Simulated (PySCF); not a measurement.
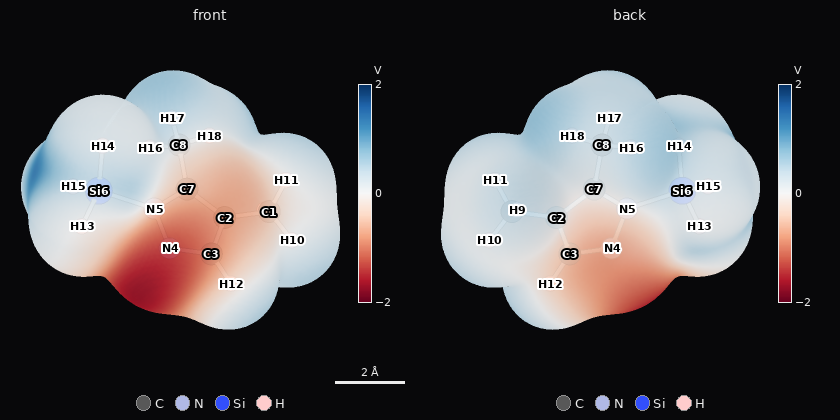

Figure 1: C₅H₁₀N₂Si (SMILES Cc1cnn([SiH3])c1C). The electrostatic potential painted on the density surface at 0.001 e/bohr³, seen from the front and from behind; red is negative and blue positive.

Geometry: GFN2-xTB.

All numbers below come from PBE0/pcSseg-1, SCF density, gas phase, non-relativistic in PySCF 2.14.0.

```xyz
18

C    -2.5594   -0.0045    0.4296
C    -1.1679    0.4806    0.2075
C    -0.7227    1.8183    0.1654
N     0.5684    1.8872   -0.0502
N     1.0075    0.6161   -0.1549
Si    2.7134    0.3493   -0.4497
C    -0.0246   -0.2591   -0.0025
C     0.1809   -1.7278   -0.0721
H    -2.9051   -0.5899   -0.4228
H    -3.2301    0.8406    0.5639
H    -2.6121   -0.6337    1.3184
H    -1.3038    2.7126    0.2843
H     3.2783    1.6847   -0.5082
H     3.2306   -0.4631    0.6559
H     2.8327   -0.3982   -1.7053
H     0.5899   -2.0119   -1.0414
H     0.8812   -2.0539    0.6966
H    -0.7659   -2.2409    0.0737
```

Which sites attract a positive test charge, and which a negative one?

A positive charge is drawn to the negative regions and a negative charge to the positive ones. The most negative region (about −1.7 V) lies over N4, the most positive (about +1.3 V) over Si6. N4 is a likely acceptor of a hydrogen bond.

The PBE0/pcSseg-1 NMR shielding run behind this (18 atoms in its input) took 30 s on one thread of Intel Xeon 6975P-C, with a peak memory of 0.86 GiB. The host was shared, so the time is rough.
